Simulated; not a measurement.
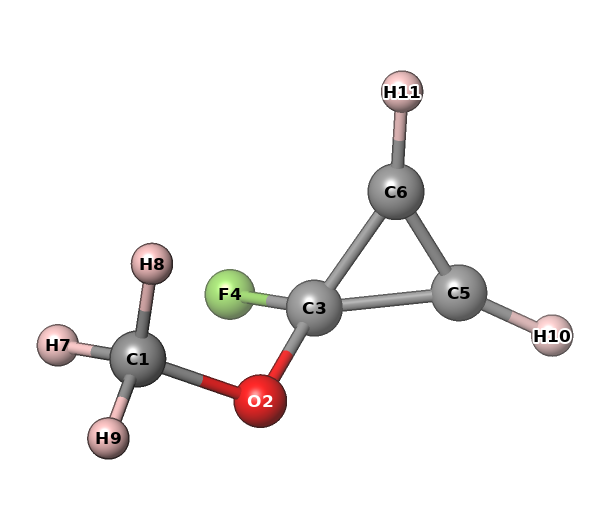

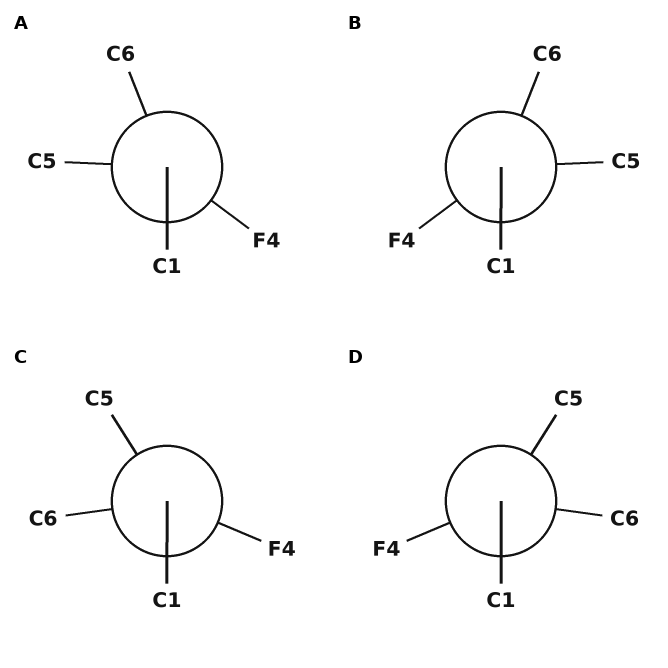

Atoms fade into the background with distance from the viewer. Bonds that would overlap in a projection are set slightly apart. Computed geometry: PBE0-D4/def2-TZVP optimisation. No frequency run is at hand to confirm it as a minimum.

**Which Newman projection shows the view along O2–C3, with O2 in front?**

C. The torsion angle C1–O2–C3–F4 is −67°, synclinal (gauche).

Time and hardware: the PBE0-D4/def2-TZVP relaxation behind this (11 atoms in its input) took 25 s of wall time on 4 threads of Arm Neoverse V2. The host was shared, so the time is rough. The program was a development build.
